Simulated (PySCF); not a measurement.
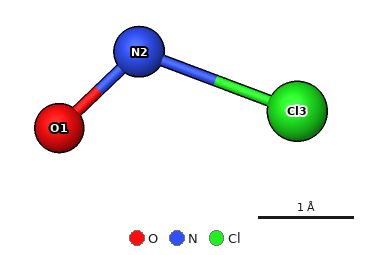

This is the input geometry for a relaxation of NOCl. Style: ball-and-stick. Shown face on.

The start comes from GFN2-xTB.

Computed with PySCF 2.14.0, density-fitted response routines, PBE0-D3(BJ)/def2-SVP geometry optimisation, gas phase.

```xyz
3

O    -1.1231   -0.2997   -0.0024
N    -0.2637    0.4842   -0.0121
Cl    1.3983   -0.1871    0.0019
```

Question: Predict the outcome.

Answer: After 5 geometry steps the energy has fallen by 0.139 eV. The largest move after the best rigid fit is that of Cl3, 0.094 Å. By element the largest moves are Cl 0.094 Å, N 0.075 Å, O 0.019 Å. Among the contacts that change: N2–Cl3 1.792 → 1.960 Å, O1–N2 1.163 → 1.130 Å. Cost: 3.6 s on 1 thread of Arm Neoverse V1 (shared host).

Step by step:

| step | E − E(0), eV |
| --- | --- |
| 0 | 0.0000 |
| 1 | -0.1266 |
| 2 | -0.1365 |
| 3 | -0.1387 |
| 4 | -0.1392 |
| 5 | -0.1395 |

The structure at the end:

```xyz
3

O    -1.1406   -0.2927   -0.0025
N    -0.3368    0.5020   -0.0125
Cl    1.4889   -0.2118    0.0025
```

The end point in the same view:

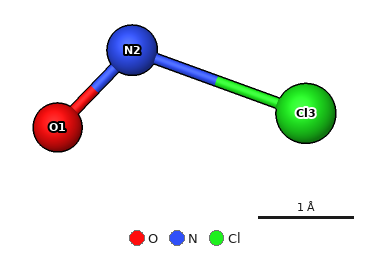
